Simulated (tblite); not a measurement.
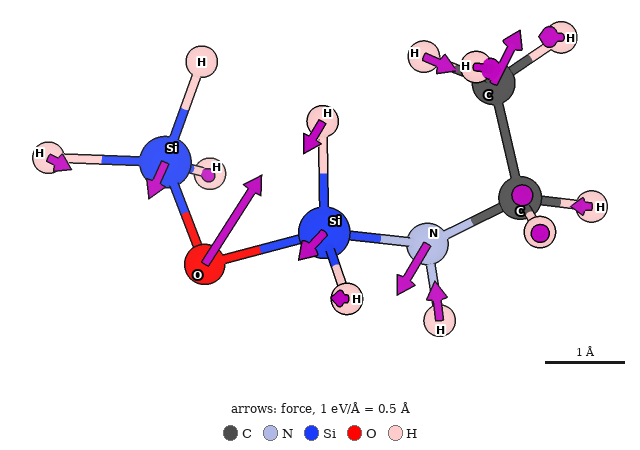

Starting geometry of C2H11NOSi2 with the computed forces as purple arrows. A ball-and-stick model, seen at a tilt.

Method: GFN2-xTB geometry optimisation, gas phase (tblite 0.8.0). 

### What follows when this structure is relaxed?

It isn't relaxed: the largest force vector, on the O atom, is 2.75 eV/Å. The final displacements follow the starting forces only in part (cosine between the two patterns 0.36). The atom that moves furthest after the best rigid fit is an H atom (2.37 Å). Largest moves by element: H 2.37 Å, O 1.17 Å, C 1.04 Å, Si 0.81 Å, N 0.76 Å. Near-neighbour distances that change, for instance: C–Si 2.898 → 3.541 Å, Si–Si 2.779 → 3.166 Å, O–Si 1.722 → 1.621 Å, O–Si 1.709 → 1.613 Å. Bond angles that change, for instance: Si–O–Si 108.2° → 156.6°, C–N–Si 108.7° → 123.3°, N–Si–H 106.6° → 118.0°. Among other motions, groups turn about O–Si by about 155°, O–Si by about 130°, C–C by about 45°. After 193 geometry steps the energy has fallen by 1.455 eV. The run took 2.2 s on 1 thread of Arm Neoverse N1, on a shared host.
